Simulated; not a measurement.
## Run report: CClFNSi, geometry relaxation

CClFNSi, multiplicity 2, computed with PBE0/def2-SVP, UKS.

Figures and captions count atoms from 1; the log counts them from 0 in places.

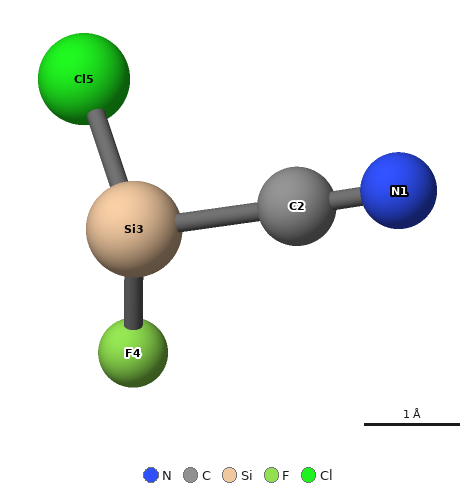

The input geometry (ball-and-stick view, seen at a tilt; atoms are numbered from 1 in the order of the input). Bond lengths as drawn: Cl–Si 2.01 Å, C–N 1.15 Å, C–Si 1.83 Å and F–Si 1.57 Å.

**Key numbers**

```json
{"quantity": "outcome", "value": "converged"}
{"quantity": "total energy", "value": "−941.573145 hartree"}
{"quantity": "basis functions", "value": "78"}
{"quantity": "largest force", "value": "0.002 eV/Å"}
{"quantity": "⟨S²⟩", "value": "0.752"}
{"quantity": "SCF solution under orbital rotations", "value": "stable"}
{"quantity": "dipole moment", "value": "2.39 D"}
{"quantity": "hardware", "value": "1 thread of Intel Xeon (Sapphire Rapids), 32 GiB of memory available, shared host"}
{"quantity": "wall time", "value": "32 s"}
{"quantity": "peak memory", "value": "0.23 GiB"}
```

**The input**
```yaml
crystal:
  periodic: [false, false, false]
  atoms:
    - symbol: "N"
      position_ang: [1.752600, -1.361000, 1.114200]
    - symbol: C
      position_ang: [0.923100, -0.763300, 0.585900]
    - symbol: Si
      position_ang: [-0.381900, 0.210300, -0.249400]
    - symbol: F
      position_ang: [-1.471500, -0.801900, -0.758800]
    - symbol: Cl
      position_ang: [0.422900, 1.177100, -1.812500]
basis:
  gaussian:
    orbitals: def2-SVP
hamiltonian:
  xc: {name: PBE0}
relax: {}
magnetization:
  spin_polarized: true
  initial_magnetization: 1
```

Run as:
```bash
dft run input.yaml --threads 1 --pin off --max-ram 3480MiB --events-out events.jsonl --progress --plain --runs-dir runs
```

**Output**
```
The last accepted step is kept in runs//last_step.txt (removed where the run ends without a failure and the disk answers)
Functional definition: PBE0
  name "PBE0"
  parameter a = 0.25
  parameter kappa = 0.804
  parameter beta = 0.06672455060314922
  exchange = (1 - a)*pbe_x(kappa = kappa, mu = beta*pi^2/3) + a*exact_x
  correlation = pbe_c(beta = beta)
808 factors; integrals over basis functions are off by at most 3.4e-4 eV
mean field evaluation 1: about -25616.0476 eV, gradient 3.3e1 eV
mean field evaluation 2: about -25586.0848 eV, gradient 7.7e1 eV
mean field evaluation 4: about -25621.3030 eV, gradient 4.6e0 eV
mean field evaluation 8: about -25621.4454 eV, gradient 1.5e-1 eV
mean field evaluation 16: about -25621.4456 eV, gradient 8.4e-4 eV
mean field -25621.44558972 eV, -941.5707585827 hartree, gradient 4.1e-5 eV, S^2 0.751824; 0 other end points of the search recorded, 0 dependent functions left out
the calculation of the forces begins
reference -25621.44560959 eV, -941.5707593129 hartree; 27, 26 occupied and 51, 52 virtual orbitals, 808 factors
relax step   1: F+E_penalty+E_count = -25621.44558972 eV  Δ(F+E_penalty+E_count) = +0.000e0 eV  max|allowed force component| = 1.147e0 eV/Å  Δτ_max = 0.0000 Å  (36 SCF iters, accepted)
these checks for a lower state are left out or cut short: starts, cluster_reference, orbital_swaps, neighbouring_geometries, increment
808 factors; integrals over basis functions are off by at most 3.5e-4 eV
mean field -25621.49470944 eV, -941.5725636992 hartree, gradient 2.1e-5 eV, S^2 0.751903; 0 other end points of the search recorded, 0 dependent functions left out
the calculation of the forces begins
reference -25621.49472921 eV, -941.5725644256 hartree; 27, 26 occupied and 51, 52 virtual orbitals, 808 factors
relax step   2: F+E_penalty+E_count = -25621.49470944 eV  Δ(F+E_penalty+E_count) = -4.912e-2 eV  max|allowed force component| = 7.441e-1 eV/Å  Δτ_max = 0.0307 Å  (36 SCF iters, accepted)
these checks for a lower state are left out or cut short: starts, cluster_reference, orbital_swaps, neighbouring_geometries, increment
808 factors; integrals over basis functions are off by at most 3.6e-4 eV
mean field evaluation 32: about -25621.5073 eV, gradient 1.2e-4 eV
mean field -25621.50727551 eV, -941.5730254937 hartree, gradient 1.8e-5 eV, S^2 0.751913; 0 other end points of the search recorded, 0 dependent functions left out
the calculation of the forces begins
reference -25621.50729525 eV, -941.5730262190 hartree; 27, 26 occupied and 51, 52 virtual orbitals, 808 factors
relax step   3: F+E_penalty+E_count = -25621.50727551 eV  Δ(F+E_penalty+E_count) = -1.257e-2 eV  max|allowed force component| = 1.511e-1 eV/Å  Δτ_max = 0.0163 Å  (39 SCF iters, accepted)
these checks for a lower state are left out or cut short: starts, cluster_reference, orbital_swaps, neighbouring_geometries, increment
808 factors; integrals over basis functions are off by at most 3.6e-4 eV
mean field -25621.50883700 eV, -941.5730828772 hartree, gradient 2.6e-5 eV, S^2 0.751969; 0 other end points of the search recorded, 0 dependent functions left out
the calculation of the forces begins
reference -25621.50885671 eV, -941.5730836017 hartree; 27, 26 occupied and 51, 52 virtual orbitals, 808 factors
relax step   4: F+E_penalty+E_count = -25621.50883700 eV  Δ(F+E_penalty+E_count) = -1.561e-3 eV  max|allowed force component| = 8.641e-2 eV/Å  Δτ_max = 0.0232 Å  (38 SCF iters, accepted)
these checks for a lower state are left out or cut short: starts, cluster_reference, orbital_swaps, neighbouring_geometries, increment
808 factors; integrals over basis functions are off by at most 3.6e-4 eV
mean field -25621.51025691 eV, -941.5731350582 hartree, gradient 2.5e-5 eV, S^2 0.752014; 0 other end points of the search recorded, 0 dependent functions left out
the calculation of the forces begins
reference -25621.51027668 eV, -941.5731357846 hartree; 27, 26 occupied and 51, 52 virtual orbitals, 808 factors
relax step   5: F+E_penalty+E_count = -25621.51025691 eV  Δ(F+E_penalty+E_count) = -1.420e-3 eV  max|allowed force component| = 9.006e-2 eV/Å  Δτ_max = 0.0177 Å  (39 SCF iters, accepted)
these checks for a lower state are left out or cut short: starts, cluster_reference, orbital_swaps, neighbouring_geometries, increment
808 factors; integrals over basis functions are off by at most 3.6e-4 eV
mean field -25621.51048610 eV, -941.5731434805 hartree, gradient 1.8e-5 eV, S^2 0.752017; 0 other end points of the search recorded, 0 dependent functions left out
the calculation of the forces begins
reference -25621.51050587 eV, -941.5731442072 hartree; 27, 26 occupied and 51, 52 virtual orbitals, 808 factors
relax step   6: F+E_penalty+E_count = -25621.51048610 eV  Δ(F+E_penalty+E_count) = -2.292e-4 eV  max|allowed force component| = 2.633e-2 eV/Å  Δτ_max = 0.0037 Å  (31 SCF iters, accepted)
these checks for a lower state are left out or cut short: starts, cluster_reference, orbital_swaps, neighbouring_geometries, increment
808 factors; integrals over basis functions are off by at most 3.6e-4 eV
mean field -25621.51050947 eV, -941.5731443395 hartree, gradient 1.8e-5 eV, S^2 0.752027; 0 other end points of the search recorded, 0 dependent functions left out
the calculation of the forces begins
reference -25621.51052926 eV, -941.5731450666 hartree; 27, 26 occupied and 51, 52 virtual orbitals, 808 factors
relax step   7: F+E_penalty+E_count = -25621.51050947 eV  Δ(F+E_penalty+E_count) = -2.337e-5 eV  max|allowed force component| = 1.189e-2 eV/Å  Δτ_max = 0.0025 Å  (34 SCF iters, accepted)
these checks for a lower state are left out or cut short: starts, cluster_reference, orbital_swaps, neighbouring_geometries, increment
808 factors; integrals over basis functions are off by at most 3.6e-4 eV
mean field evaluation 64: about -25621.5105 eV, gradient 8.1e-5 eV
mean field -25621.51050423 eV, -941.5731441468 hartree, gradient 1.8e-5 eV, S^2 0.752029; 0 other end points of the search recorded, 0 dependent functions left out
the calculation of the forces begins
reference -25621.51052400 eV, -941.5731448736 hartree; 27, 26 occupied and 51, 52 virtual orbitals, 808 factors
relax step   8: F+E_penalty+E_count = -25621.51050423 eV  Δ(F+E_penalty+E_count) = +5.244e-6 eV  max|allowed force component| = 1.877e-2 eV/Å  Δτ_max = 0.0016 Å  (31 SCF iters, rejected (line search))
these checks for a lower state are left out or cut short: starts, cluster_reference, orbital_swaps, neighbouring_geometries, increment
808 factors; integrals over basis functions are off by at most 3.6e-4 eV
mean field -25621.51052122 eV, -941.5731447711 hartree, gradient 3.9e-5 eV, S^2 0.752028; 0 other end points of the search recorded, 0 dependent functions left out
the calculation of the forces begins
reference -25621.51054100 eV, -941.5731454982 hartree; 27, 26 occupied and 51, 52 virtual orbitals, 808 factors
relax step   9: F+E_penalty+E_count = -25621.51052122 eV  Δ(F+E_penalty+E_count) = -1.175e-5 eV  max|allowed force component| = 1.998e-3 eV/Å  Δτ_max = 0.0008 Å  (27 SCF iters, accepted)
```

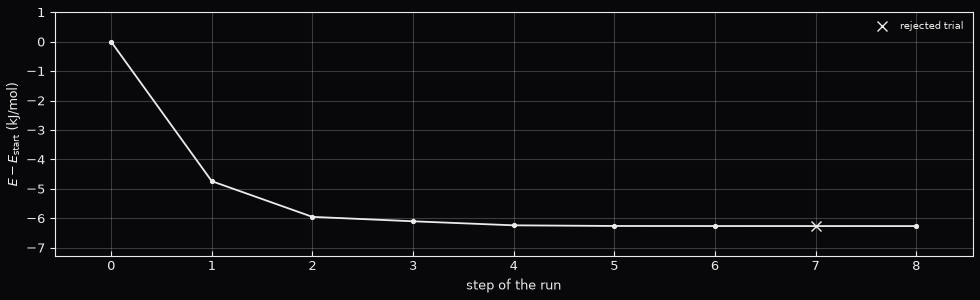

Progress of the relaxation, step by step (the first geometry is step 0 here and step 1 in the log).

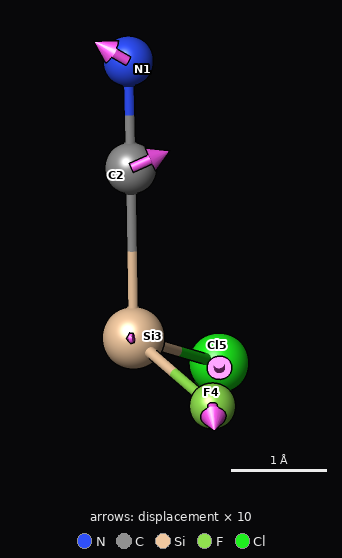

The starting structure with the displacements as pink arrows, magnified 10 times (ball-and-stick view, seen at an oblique angle). The two geometries are laid on each other by the best rigid fit. The atom that moves furthest after the best rigid fit is C2 (0.047 Å). By element the largest moves are C 0.047 Å, N 0.045 Å, F 0.041 Å, Cl 0.038 Å, Si 0.009 Å. Among the contacts that change: Si3–F4 1.572 → 1.614 Å, Si3–Cl5 2.006 → 2.042 Å, C2–Si3 1.830 → 1.849 Å, N1–C2 1.151 → 1.161 Å. Among the angles that change: N1–C2–Si3 179.1° → 174.0°. Over 8 geometry steps the energy falls by 6.26 kJ/mol. Largest force component: 1.1 eV/Å at the start, 0.002 eV/Å at the end. The line search rejected the trial step at point 7 (counted from 0) and went back. (Atoms are counted from 1 in the order of the input.)

```
808 factors; integrals over basis functions are off by at most 3.6e-4 eV
mean field -25621.51052122 eV, -941.5731447711 hartree, gradient 3.9e-5 eV, S^2 0.752028; 1 other end points of the search recorded, 0 dependent functions left out
the calculation of the forces begins
reference -25621.51054100 eV, -941.5731454982 hartree; 27, 26 occupied and 51, 52 virtual orbitals, 808 factors
Total energy: -25621.51054100 eV, -941.5731454982 hartree
Atom 0 at     1.761038    -1.357254     1.158106 Å, force     0.000843     0.000394     0.000447 eV/Å
Atom 1 at     0.945689    -0.791242     0.556136 Å, force    -0.001998    -0.000667    -0.000733 eV/Å
Atom 2 at    -0.382344     0.217134    -0.243809 Å, force     0.001528     0.000610     0.000370 eV/Å
Atom 3 at    -1.510301    -0.815750    -0.757984 Å, force     0.000126    -0.000189    -0.000203 eV/Å
Atom 4 at     0.431118     1.208312    -1.833050 Å, force    -0.000499    -0.000148     0.000118 eV/Å
Dipole moment:    -0.296556     0.390584    -0.087451 e Å
```

**Trajectory as extended XYZ (Å, eV, eV/Å), 9 frames, from step=1 to step=9**
```
5
Properties=species:S:1:pos:R:3:forces:R:3 step=1 energy=-25621.44559
N     1.7526   -1.3610    1.1142    0.8846  -0.6083   0.6816
C     0.9231   -0.7633    0.5859   -0.5400   0.3304  -0.5730
Si   -0.3819    0.2103   -0.2494    0.4391   1.0045   1.0055
F    -1.4715   -0.8019   -0.7588   -1.1467  -1.1083  -0.5075
Cl    0.4229    1.1771   -1.8125    0.3630   0.3818  -0.6065
5
Properties=species:S:1:pos:R:3:forces:R:3 step=2 energy=-25621.49471
N     1.7641   -1.3643    1.1204   -0.1146   0.1071   0.0182
C     0.9253   -0.7663    0.5837    0.2638  -0.2417   0.0193
Si   -0.3971    0.2150   -0.2398    0.4828   0.7441   0.1967
F    -1.4904   -0.8169   -0.7565   -0.6097  -0.5844  -0.2812
Cl    0.4432    1.1937   -1.8284   -0.0223  -0.0252   0.0470
5
Properties=species:S:1:pos:R:3:forces:R:3 step=3 energy=-25621.50728
N     1.7669   -1.3642    1.1284   -0.0557   0.0620   0.0353
C     0.9331   -0.7705    0.5803    0.0715  -0.1022  -0.0643
Si   -0.3944    0.2208   -0.2411    0.0899   0.1511   0.0359
F    -1.5052   -0.8231   -0.7591   -0.0783  -0.0858  -0.0417
Cl    0.4449    1.1982   -1.8291   -0.0274  -0.0251   0.0348
5
Properties=species:S:1:pos:R:3:forces:R:3 step=4 energy=-25621.50884
N     1.7624   -1.3582    1.1414    0.0219  -0.0137   0.0250
C     0.9388   -0.7823    0.5612   -0.0401   0.0373   0.0121
Si   -0.3938    0.2270   -0.2343    0.0804  -0.0864  -0.0734
F    -1.5020   -0.8210   -0.7609   -0.0436   0.0201   0.0255
Cl    0.4397    1.1957   -1.8280   -0.0186   0.0428   0.0109
5
Properties=species:S:1:pos:R:3:forces:R:3 step=5 energy=-25621.51026
N     1.7607   -1.3588    1.1570   -0.0083   0.0037  -0.0001
C     0.9443   -0.7912    0.5579   -0.0153   0.0294  -0.0238
Si   -0.3825    0.2201   -0.2461   -0.0288  -0.0901   0.0231
F    -1.5099   -0.8196   -0.7552    0.0535   0.0625   0.0095
Cl    0.4325    1.2107   -1.8341   -0.0011  -0.0055  -0.0087
5
Properties=species:S:1:pos:R:3:forces:R:3 step=6 energy=-25621.51049
N     1.7618   -1.3579    1.1562   -0.0065   0.0042   0.0014
C     0.9444   -0.7906    0.5582   -0.0029   0.0074  -0.0118
Si   -0.3831    0.2185   -0.2441   -0.0020  -0.0263   0.0122
F    -1.5098   -0.8168   -0.7578    0.0099   0.0135   0.0025
Cl    0.4319    1.2081   -1.8331    0.0016   0.0012  -0.0043
5
Properties=species:S:1:pos:R:3:forces:R:3 step=7 energy=-25621.51051
N     1.7609   -1.3573    1.1578    0.0079  -0.0025   0.0062
C     0.9459   -0.7905    0.5562   -0.0068  -0.0040  -0.0057
Si   -0.3824    0.2167   -0.2442   -0.0005   0.0103   0.0119
F    -1.5107   -0.8158   -0.7578   -0.0026  -0.0067  -0.0041
Cl    0.4315    1.2081   -1.8325    0.0021   0.0030  -0.0083
5
Properties=species:S:1:pos:R:3:forces:R:3 step=8 energy=-25621.51050 accepted=F
N     1.7611   -1.3574    1.1584   -0.0018   0.0010  -0.0025
C     0.9456   -0.7918    0.5562   -0.0032   0.0050   0.0017
Si   -0.3826    0.2176   -0.2430    0.0141  -0.0007  -0.0188
F    -1.5097   -0.8156   -0.7584   -0.0026   0.0012   0.0032
Cl    0.4307    1.2084   -1.8338   -0.0066  -0.0065   0.0164
5
Properties=species:S:1:pos:R:3:forces:R:3 step=9 energy=-25621.51052
N     1.7610   -1.3573    1.1581    0.0008   0.0004   0.0004
C     0.9457   -0.7912    0.5561   -0.0020  -0.0007  -0.0007
Si   -0.3823    0.2171   -0.2438    0.0015   0.0006   0.0004
F    -1.5103   -0.8157   -0.7580    0.0001  -0.0002  -0.0002
Cl    0.4311    1.2083   -1.8331   -0.0005  -0.0001   0.0001
```
